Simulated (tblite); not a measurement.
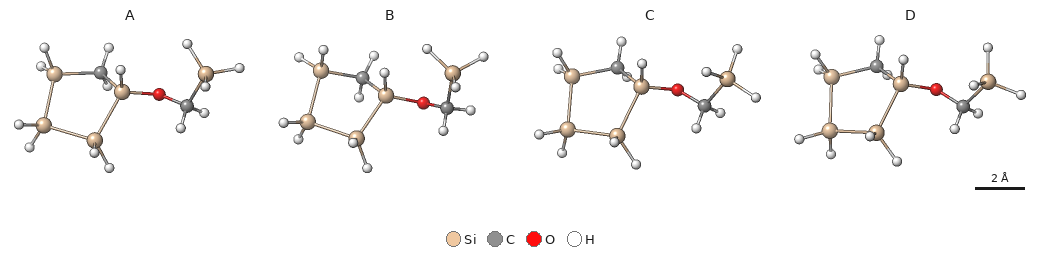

4 geometries from one relaxation of C$_{2}$H$_{14}$OSi$_{5}$, in shuffled order. Style: ball-and-stick. Shown at a tilt.

The calculation used GFN2-xTB geometry optimisation, gas phase in tblite. 

Question: Put them in the order of the run, from the start to the converged end.

Answer: B, A, D, C. They are steps 0, 61, 139, 244, at +1.068 eV, +0.075 eV, +0.026 eV relative to the last. The energy falls by 1.068 eV in 244 geometry steps. The largest move after the best rigid fit is that of an H atom, 2.17 Å. Largest moves by element: H 2.17 Å, Si 0.65 Å, O 0.65 Å, C 0.57 Å. Some distances before and after: Si–Si 3.269 → 3.748 Å, Si–Si 2.206 → 2.319 Å, Si–Si 2.249 → 2.334 Å, C–Si 1.835 → 1.909 Å. Among the angles between lasting bonds that change: C–O–Si 114.4° → 127.4°, H–Si–H 114.2° → 102.7°, H–Si–H 112.0° → 101.6°. Among other motions, torsion angles change about C–Si by about 65°, C–Si by about 30°, C–O by about 30°. The run took 7 s on 1 thread of Intel(R) Xeon(R) Processor, with other jobs on the host.
